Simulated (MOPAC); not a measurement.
# FeI2 (SMILES [I][Fe][I]), run twice

Aim: the charge distribution of FeI2 at PM7- (COSMO toluene, electric field (0.5, -0.2, 0.05) V/angstrom).

Program for the calculation: MOPAC 23.2.5.

5 further runs of the same task are left out: 1 that didn't finish, 4 set aside as unsound or not needed.

## (1) Starting point

The species is FeI2 (3 atoms), meant as a quintet with charge 0. As SMILES, `[I][Fe][I]`. The shape comes from GFN2-xTB, which is rough for such elements, and wasn't checked as a minimum.

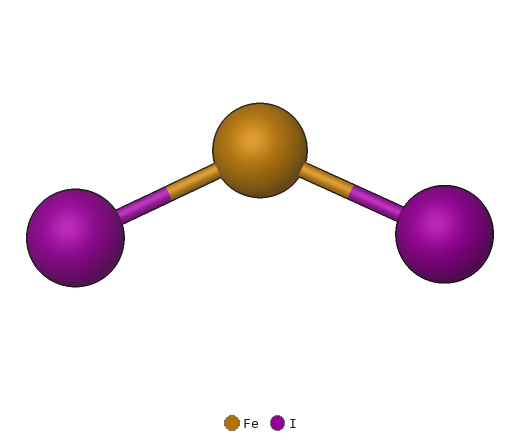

Viewed from a chosen angle; iron orange, iodine purple.

## (2) First attempt

The input, job.mop:

```
PM7- FIELD=(0.5,-0.2,0.05) 1SCF ITRY=52 PL UHF QUINTET EPS=0.5 BONDS PI AUX(PRECISION=6) THREADS=1
FeI2 properties

Fe    0.000000  0    0.000000  0    0.000000  0   0   0   0
I     2.409058  1    0.000000  0    0.000000  0   1   0   0
I     2.408856  1  128.834530  1    0.000000  0   1   2   0
```

Started as:

```sh
mopac job.mop
```

job.out:

```text
MOPAC v23.2.5
PM7- CALCULATION RESULTS
[...]
           Empirical Formula: Fe I2  =     3 atoms
      MOLECULAR POINT GROUP   :   C2v
[...]
     SCF FIELD WAS ACHIEVED
[...]
          FINAL HEAT OF FORMATION =         44.04774 KCAL/MOL =     184.29574 KJ/MOL
          VAN DER WAALS AREA      =        136.96 SQUARE ANGSTROMS
          DIELECTRIC ENERGY       =          0.20702 EV
          IONIZATION POTENTIAL    =          9.131045 EV
          ALPHA SOMO LUMO (EV)    =         -9.131  0.086
          BETA  SOMO LUMO (EV)    =         -9.831 -1.659
          NO. OF ALPHA ELECTRONS  =         13
          NO. OF BETA  ELECTRONS  =          9
          MOLECULAR WEIGHT        =        309.6560         POINT GROUP:  C2v
[...]
                             CARTESIAN COORDINATES
   1   Fe        0.000000000     0.000000000     0.000000000
   2    I        2.409058000     0.000000000     0.000000000
   3    I       -1.510529462     1.876402935     0.000000000
           Empirical Formula: Fe I2  =     3 atoms
      MOLECULAR POINT GROUP   :   C2v
[...]
              NET ATOMIC CHARGES AND DIPOLE CONTRIBUTIONS
  ATOM NO.   TYPE          CHARGE      No. of ELECS.   s-Pop       p-Pop       d-Pop
    1         Fe           0.462649        7.5374     0.94934     0.17860     6.40942
    2          I          -0.384489        7.3845     1.82745     5.55378     0.00326
    3          I          -0.078161        7.0782     1.82346     5.25099     0.00371
 DIPOLE           X         Y         Z       TOTAL
 POINT-CHG.    -3.882    -0.704     0.000     3.945
 HYBRID         0.187    -0.660    -0.010     0.686
 SUM           -3.695    -1.364    -0.010     3.939
[...]
                    (S**2)  =    6.009207
[...]
 * JOB ENDED NORMALLY *
[...]
```

Wall time 0.14 s (1 thread of Arm Neoverse N1, shared host).

## (3) Reading the log

The program ended normally, but the settings are unsound, so its numbers aren't properties of the molecule.

The fault: the dielectric constant is unphysical. Among its listed settings the sound run differs in this, and the input shows the rest: dielectric constant 2.37 in place of 0.5.

## (4) Second attempt

The input, input.mop:

```
pi field=(0.5,-0.2,0.05) quintet 1scf uhf pl bonds eps=2.37 charge=0 pm7- threads=1 aux(precision=6)
job FeI2
[I][Fe][I]
Fe    0.000000  0    0.000000  0    0.000000  0   0   0   0
I     2.409058  1    0.000000  0    0.000000  0   1   0   0
I     2.408856  1  128.834530  1    0.000000  0   1   2   0
```

Started as:

```sh
mopac input.mop
```

input.out:

```text
MOPAC v23.2.5
PM7- CALCULATION RESULTS
[...]
           Empirical Formula: Fe I2  =     3 atoms
      MOLECULAR POINT GROUP   :   C2v
[...]
     SCF FIELD WAS ACHIEVED
[...]
          FINAL HEAT OF FORMATION =         33.58484 KCAL/MOL =     140.51899 KJ/MOL
          VAN DER WAALS AREA      =        136.96 SQUARE ANGSTROMS
          DIELECTRIC ENERGY       =         -0.24765 EV
          COSMO AREA              =        136.96 SQUARE ANGSTROMS
          COSMO VOLUME            =        131.33 CUBIC ANGSTROMS
          IONIZATION POTENTIAL    =          8.871823 EV
          ALPHA SOMO LUMO (EV)    =         -8.872  0.557
          BETA  SOMO LUMO (EV)    =         -9.551 -1.333
          NO. OF ALPHA ELECTRONS  =         13
          NO. OF BETA  ELECTRONS  =          9
          MOLECULAR WEIGHT        =        309.6560         POINT GROUP:  C2v
[...]
                             CARTESIAN COORDINATES
   1   Fe        0.000000000     0.000000000     0.000000000
   2    I        2.409058000     0.000000000     0.000000000
   3    I       -1.510529462     1.876402935     0.000000000
           Empirical Formula: Fe I2  =     3 atoms
      MOLECULAR POINT GROUP   :   C2v
[...]
              NET ATOMIC CHARGES AND DIPOLE CONTRIBUTIONS
  ATOM NO.   TYPE          CHARGE      No. of ELECS.   s-Pop       p-Pop       d-Pop
    1         Fe           0.536672        7.4633     0.94513     0.16671     6.35149
    2          I          -0.468307        7.4683     1.83250     5.63264     0.00317
    3          I          -0.068365        7.0684     1.82066     5.24391     0.00380
 DIPOLE           X         Y         Z       TOTAL
 POINT-CHG.    -4.923    -0.616     0.000     4.961
 HYBRID         0.335    -0.728    -0.010     0.801
 SUM           -4.588    -1.344    -0.010     4.781
[...]
                    (S**2)  =    6.006811
[...]
 * JOB ENDED NORMALLY *
[...]
```

Wall time 0.2 s (1 thread of Arm Neoverse N1, shared host).

Atomic charges (e):

| atom | program's own |
| --- | --- |
| Fe1 | +0.537 |
| I2 | -0.468 |
| I3 | -0.068 |

## (5) Summary of results

At PM7- (COSMO toluene, electric field (0.5, -0.2, 0.05) V/angstrom):

| quantity | value |
| --- | --- |
| dipole moment | 4.78 D |
| heat of formation | 33.6 kcal/mol |
| ⟨S²⟩ | 6.007 |

**Reading.** The first attempt's energy was +0.454 eV off this one.
